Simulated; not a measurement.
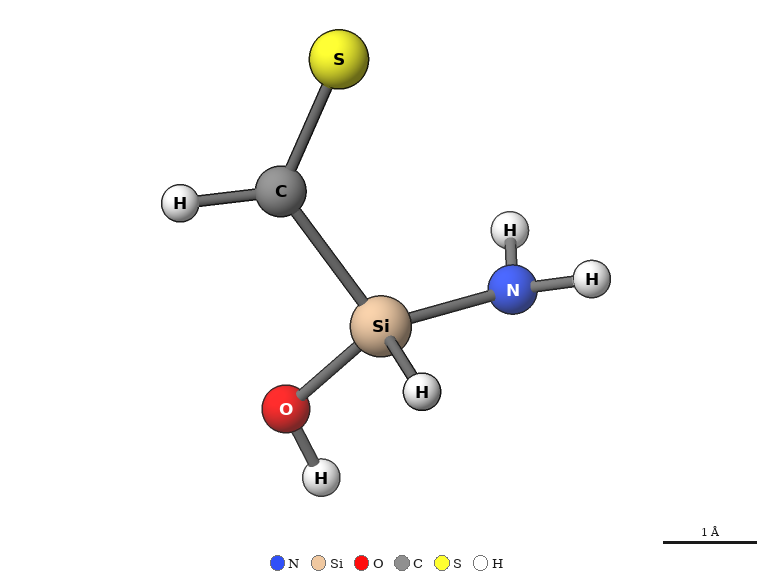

The picture shows the input geometry.

Input file:

```yaml
crystal:
  periodic: [false, false, false]
  atoms:
    - {symbol: N, position_ang: [-1.415071, -0.329289, 0.525905]}
    - {symbol: Si, position_ang: [0.181115, -0.448860, -0.058671]}
    - {symbol: O, position_ang: [1.254255, -0.710128, 1.159094]}
    - {symbol: C, position_ang: [0.868266, 1.105825, -0.868587]}
    - {symbol: S, position_ang: [-0.066209, 2.110134, -1.715688]}
    - {symbol: H, position_ang: [-1.695075, 0.458164, 1.089953]}
    - {symbol: H, position_ang: [-2.170249, -0.626602, -0.070796]}
    - {symbol: H, position_ang: [0.161319, -1.541322, -1.066605]}
    - {symbol: H, position_ang: [1.027905, -1.394552, 1.791088]}
    - {symbol: H, position_ang: [1.936844, 1.325328, -0.782591]}
basis:
  gaussian: {orbitals: "6-31G*"}
hamiltonian: {xc: {name: r2SCAN}}
md: {timestep: 1 fs, n_steps: 50, ensemble: nvt_nose_hoover, temperature: 500, initial_velocities: maxwell_boltzmann, seed: 885}
```

It was started with:

```sh
dft run in.yaml --threads 4 --pin off --events-out ev --progress --plain --max-ram 10444MiB
```

Result (its end):

```
mean field -23364.22497709 eV, -858.6194310674 hartree, gradient 1.1e-5 eV, S^2 0.000000; 1 other end points of the search recorded, 0 dependent functions left out
the calculation of the forces begins
reference -23364.22498648 eV, -858.6194314125 hartree; 28, 28 occupied and 65, 65 virtual orbitals, 1118 factors
md step    50: t =    50.00 fs  T =   300.2 K  F+E_penalty+E_count = -23364.22497709 eV  E_kin = 0.310403 eV  conserved = -23363.94191306 eV  (31 SCF iters)
Total energy: -23364.22498648 eV, -858.6194314125 hartree
Atom 0 at    -1.372573    -0.162811     0.493001 Å, force    -0.860383    -0.894238    -0.337349 eV/Å
Atom 1 at     0.232298    -0.348973    -0.035490 Å, force    -0.124167    -0.063675    -0.153718 eV/Å
Atom 2 at     1.266187    -0.948651     1.124783 Å, force     0.046737     0.467484    -0.522519 eV/Å
Atom 3 at     0.834756     1.308285    -0.608296 Å, force     0.409670     1.637222    -0.306793 eV/Å
Atom 4 at    -0.115194     1.969672    -1.798847 Å, force     0.793888    -0.132133     0.516987 eV/Å
Atom 5 at    -1.736205     0.438751     1.214692 Å, force     0.048345     0.115749     0.092365 eV/Å
Atom 6 at    -2.085797    -0.450914    -0.187537 Å, force     0.291403     0.336398     0.545767 eV/Å
Atom 7 at     0.073105    -1.086596    -1.323814 Å, force     0.177073    -0.358774     0.302193 eV/Å
Atom 8 at     1.074791    -1.861888     1.345637 Å, force    -0.064032    -0.461421     0.274813 eV/Å
Atom 9 at     1.686115     1.926098    -0.188621 Å, force    -0.718535    -0.646612    -0.411746 eV/Å
Dipole moment:    -0.212221    -0.362427     0.353550 e Å
```

The run converged.

Cost: the calculation behind this (10 atoms in its input) took 94 s on 4 threads of Arm Neoverse V1. The host was shared, and the program was a development build.
